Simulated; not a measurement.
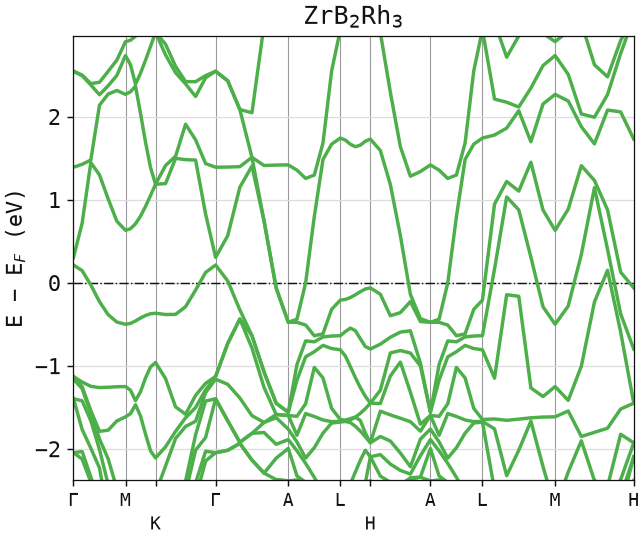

Simulated data, not a measurement (program: the program).

Band structure. Energies are counted from the Fermi level. The path runs straight from each named point to the next. The path has few k points, so lines between them are rough.

**What lattice type does the k path imply?**

A hexagonal (primitive) lattice: the path Γ–M–K–Γ–A–L–H–A–L–M–H runs through the special points of its Brillouin zone.

This input was run:

```
crystal:
  lattice:
    - [2.465532, 4.270426, 0.0]
    - [-2.465532, 4.270426, 0.0]
    - [0.0, 0.0, 3.056544]
  atoms:
    - { symbol: Rh, position: [0.5, 0.5, 0.5] }
    - { symbol: Rh, position: [0.5, 0.0, 0.5] }
    - { symbol: Rh, position: [0.0, 0.5, 0.5] }
    - { symbol: B, position: [0.3333, 0.3334, 0.0] }
    - { symbol: B, position: [0.6666, 0.6667, 0.0] }
    - { symbol: Zr, position: [0.0, 0.0, 0.0] }
  symmetry: { tolerance: 0.0003 }
kpoints:
  mp_grid: { grid: [8, 8, 11], shift: [0, 0, 0] }
  band_path:
    path:
      - [0.0, 0.0, 0.0]
      - [0.49999999, -4.0e-08, 0.0]
      - [0.66666663, 0.33333327, 0.0]
      - [0.0, 0.0, 0.0]
      - [0.0, 0.0, 0.5]
      - [0.49999999, -4.0e-08, 0.5]
      - [0.66666663, 0.33333327, 0.5]
      - [0.0, 0.0, 0.5]
      - [0.49999999, -4.0e-08, 0.5]
      - [0.49999999, -4.0e-08, 0.0]
      - [0.66666663, 0.33333327, 0.5]
    npoints: 6
magnetization:
  spin_polarized: false
scf:
  occupations: { method: fermi_dirac }
  lower_state_search: "off"
  max_iter: 200
hamiltonian:
  pseudopotentials: { kind: paw }
  xc: pbe
basis:
  ecutwfc: 420
  fft_grid_basis: typed
output:
  forces: true
  stress: true
  eigenvalues: true
  bader: true
  populations: true
  elf: true
  write_potential: true
  volumetric_format: npy
  dos:
    e_range: [-12, 8]
    de: 0.05
    projected: { site_lists: { B: [B], Rh: [Rh], Zr: [Zr] } }
checkpoint:
  read: saved_state
```

**Does this material conduct, going by its bands?**

A metal: bands cross the Fermi level along this path.

**Which levels at M lie nearest to the Fermi level?**

At M the nearest levels lie 0.50 eV below and 0.63 eV above the Fermi level.

The structure was built from a prototype or by substitution, so it need not be a known phase. The cell is at 62 GPa in this functional.

The run behind this (6 atoms in its input) took 43 s of wall time on one thread (processor not recorded). The program was a development build.
